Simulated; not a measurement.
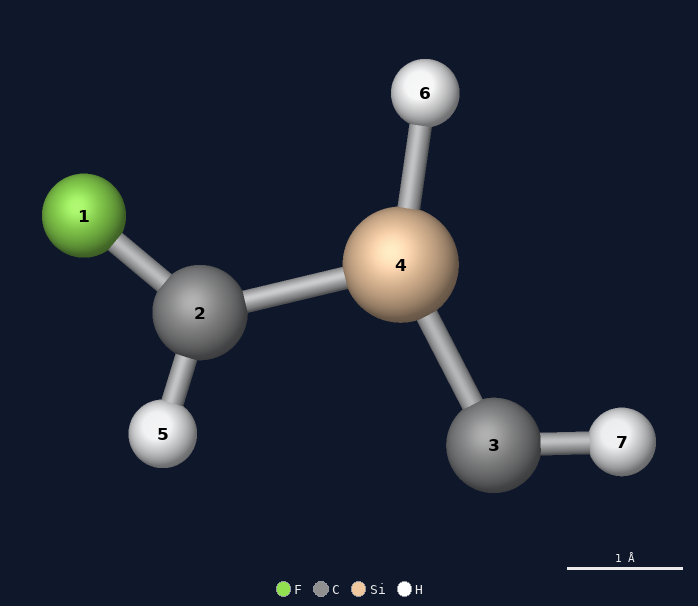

The atoms are numbered. Computed geometry: PBE-D4/def2-SVP optimisation. No frequency run is at hand to confirm it as a minimum.

What is the geometry at C3?

Answer. C3 has 2 neighbours (Si4 at 1.78, H7 at 1.12 Å); the arrangement is bent.

How are the neighbours of atom 4 arranged?

Answer. Si4 has 3 neighbours (C2 at 1.80, C3 at 1.78, H6 at 1.52 Å); the arrangement is trigonal planar.

How are the neighbours of atom 2 arranged?

Answer. C2 has 3 neighbours (F1 at 1.32, Si4 at 1.80, H5 at 1.11 Å); the arrangement is trigonal planar.

What is the dihedral angle F1–C2–Si4–C3?

Answer. 178° in size, that is anti.

A run of the calculation behind this (7 atoms in its input) needed 11 s of wall time on 2 threads of Arm Neoverse V2. The host was shared, and the program was a development build.
